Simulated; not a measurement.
# C2H6OSSi: ladder of methods at one geometry from a Python script

How do the methods compare on C2H6OSSi, in result and in cost? A script is to give a ladder of methods at one geometry; the system is C2H6OSSi.

All numbers are computed with an electronic-structure code, driven from Python. The levels of theory stand in the script.

## (1) The system

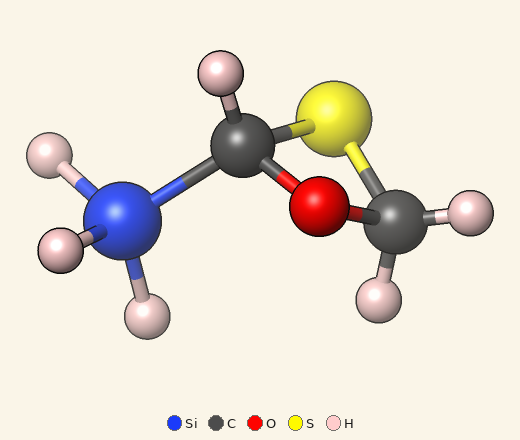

The starting structure, viewed from a chosen angle; silicon blue, carbon dark grey, oxygen red, sulfur yellow, hydrogen pink.

No structure file is read: the coordinates are typed or built in the script.

## (2) Script

methods.py reads:

```python
# -*- coding: utf-8 -*-
'''C2H6OSSi at several levels of theory.'''

from pathlib import Path

import dft as az
import numpy as np

BASIS_SET = 'def2-SVP'


def main():
    geometry_ang = [
        ('Si', (-1.6297, 0.1217, 0.1685)),
        ('C', (0.1445, 0.134, 0.7897)),
        ('O', (0.9172, -0.9659, 0.319)),
        ('C', (1.7374, -0.2938, -0.7245)),
        ('S', (1.2826, 1.2818, -0.0167)),
        ('H', (-2.3573, 1.4529, 0.5281)),
        ('H', (-1.7043, 0.0323, -1.3218)),
        ('H', (-2.4273, -0.9336, 0.7376)),
        ('H', (0.1593, 0.2066, 1.9258)),
        ('H', (1.232, -0.513, -1.6796)),
        ('H', (2.7109, -0.5798, -0.7055)),
    ]
    mol = az.Crystal.molecule()
    for symbol, xyz in geometry_ang:
        mol = mol.atom(symbol, xyz)

    job = mol.calculation().basis(gaussian=BASIS_SET)

    print('functional    E (Ha)        dipole (D)   HOMO (eV)  LUMO (eV)')
    for name in ['hf', 'r2scan0', 'pbe', 'blyp', 'pbe0', 'r2scan']:
        summary = job.functional(name).forces().orbitals().run(threads=1, runs_dir='runs').report
        lines = Path(summary['orbitals_path']).read_text().splitlines()
        field_of = lambda key: [line.split('=')[1].strip() for line in lines if line.startswith(key)]
        orbitals = [(27.211386 * float(e), s, float(n)) for e, s, n in zip(field_of('Ene='), field_of('Spin='), field_of('Occup='))]
        homo = max(e for e, _, n in orbitals if n > 0.5)
        lumo = min(e for e, _, n in orbitals if n < 0.5)
        dipole = 4.803205 * np.linalg.norm(summary['charge_distribution']['dipole_moment_e_ang'])
        print(f'{name:10s} {summary["free_energy_ev"] / 27.211386246:14.6f} {dipole:9.3f} {homo:11.3f} {lumo:10.3f}')


if __name__ == '__main__':
    main()
```

## (3) The input behind the calls

The engine receives this input (first run):

```yaml
crystal:
  periodic: [false, false, false]
  atoms:
    - { symbol: Si, position_ang: [-1.6297, 0.1217, 0.1685] }
    - { symbol: C, position_ang: [0.1445, 0.134, 0.7897] }
    - { symbol: O, position_ang: [0.9172, -0.9659, 0.319] }
    - { symbol: C, position_ang: [1.7374, -0.2938, -0.7245] }
    - { symbol: S, position_ang: [1.2826, 1.2818, -0.0167] }
    - { symbol: H, position_ang: [-2.3573, 1.4529, 0.5281] }
    - { symbol: H, position_ang: [-1.7043, 0.0323, -1.3218] }
    - { symbol: H, position_ang: [-2.4273, -0.9336, 0.7376] }
    - { symbol: H, position_ang: [0.1593, 0.2066, 1.9258] }
    - { symbol: H, position_ang: [1.232, -0.513, -1.6796] }
    - { symbol: H, position_ang: [2.7109, -0.5798, -0.7055] }
basis:
  gaussian:
    orbitals: def2-SVP
hamiltonian:
  xc: hf
output:
  orbitals: {}
  forces: true
```

## (4) The run

Launch:

```console
python methods.py
```

Output:

```text
functional    E (Ha)        dipole (D)   HOMO (eV)  LUMO (eV)
hf            -840.133300     0.734      -9.535      3.824
r2scan0       -842.145744     0.734      -6.756     -0.004
pbe           -841.804997     0.805      -5.272     -1.123
blyp          -842.242109     0.830      -5.097     -0.902
pbe0          -841.879199     0.740      -6.578     -0.088
r2scan        -842.172765     0.778      -5.564     -0.967
```

Wall time 34 s (1 thread of Arm Neoverse V1, shared host); peak memory 0.32 GiB.

## (5) Inputs of later runs

The engine's inputs for some of the other runs:

Run 2, against run 1:

```diff
@@ -19 +19 @@
-  xc: hf
+  xc: r2scan0
```

Run 4, against run 1:

```diff
@@ -19 +19 @@
-  xc: hf
+  xc: blyp
```

Run 6, against run 1:

```diff
@@ -19 +19 @@
-  xc: hf
+  xc: r2scan
```

## (6) Run by run

One row for each of the 6 runs:

```
run  functional  energy (eV)  SCF cycles  CPU time (s)
  1          hf  -22861.1917          11           2.3
  2     r2scan0  -22915.9531          17           9.2
  3         pbe  -22906.6809          18           4.1
  4        blyp  -22918.5753          18           4.1
  5        pbe0  -22908.7001          18           5.3
  6      r2scan  -22916.6884          18           8.2
```

Totals under unlike functionals or potentials can't be compared directly.

The fields below are those of run 1.

## (7) Orbitals and fields

The fields below are evaluated on a grid from the run's orbitals.

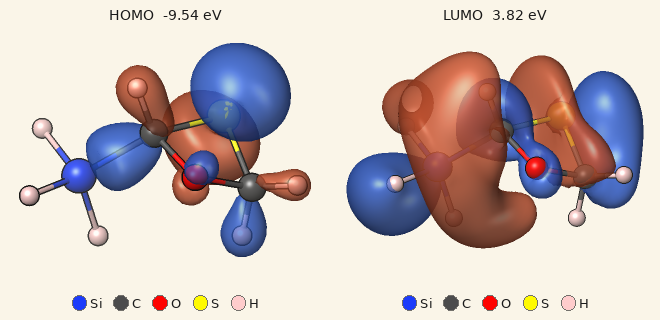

Frontier orbitals at Hartree-Fock/def2-SVP; each surface holds 70 % of the orbital's density, blue and red mark the sign.

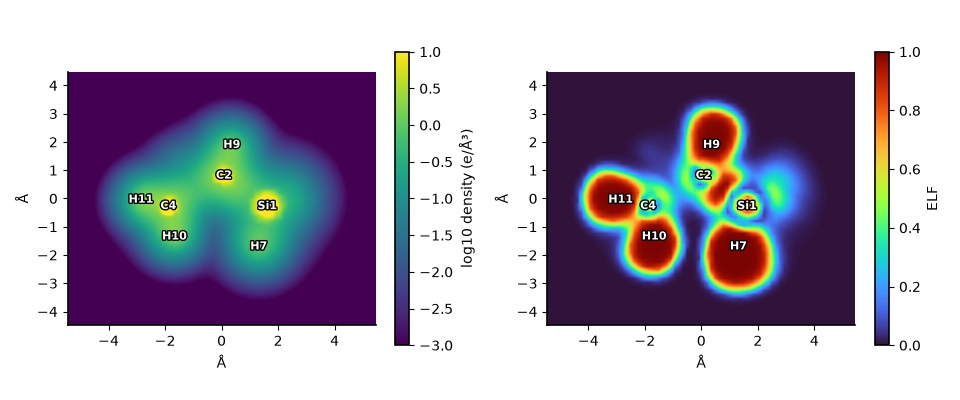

Density (left) and ELF (right) in a plane through or near 7 of the atoms.

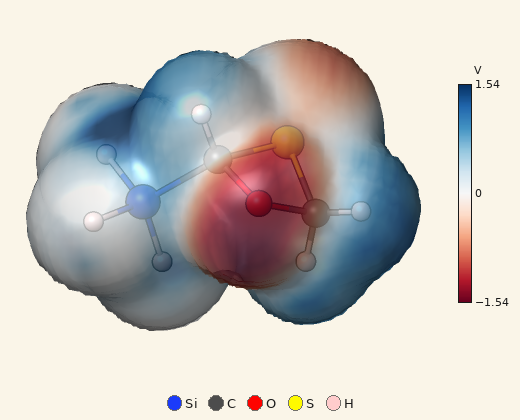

The potential that a unit positive charge feels on the 0.002 e/bohr³ surface, from -1.54 V near O3 to 1.48 V near H9.

## (8) Summary of results

| quantity | value |
| --- | --- |
| runs compared | 6 |
| HOMO-LUMO gap of the mean field (Hartree-Fock/def2-SVP) | 13.36 eV |

**Reading.** The dearest, run 2 (r2scan0), took some 4.1 times as long as run 1 (hf). The geometry is a force-field or estimated start, not a minimum of this method, and the basis set is short of its limit. A lower total doesn't mark the better method: functionals have no common bound, and MP2 and coupled cluster aren't variational. Levels such as HOMO and LUMO are orbital energies: with these approximate functionals they aren't the ionisation energy and electron affinity, and their gap isn't the fundamental gap.
